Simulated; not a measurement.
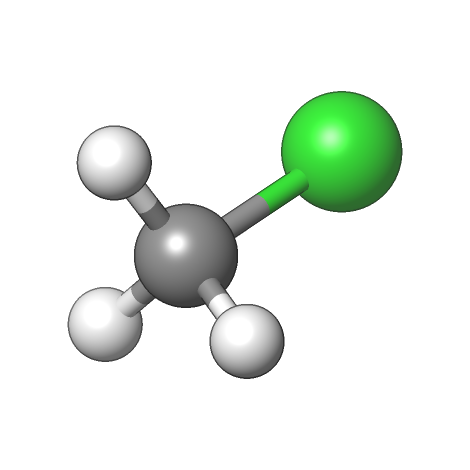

The picture shows a molecular structure as a ball-and-stick model. Every bond is drawn as one stick, whatever its order. Colours: carbon grey, chlorine green, hydrogen white.

Computed geometry: PBE0-D4/def2-TZVP optimisation. No frequency run is at hand to confirm it as a minimum.

Description:

It has 5 atoms: 1 carbon, 3 hydrogen and 1 chlorine (CH₃Cl). The point group is C3v. Coordination: 1 C tetrahedral.

The PBE0-D4/def2-TZVP relaxation behind this (5 atoms in its input) took 3.3 s on 2 threads of Arm Neoverse V2. The host was shared, so the time is rough. The program was a development build.
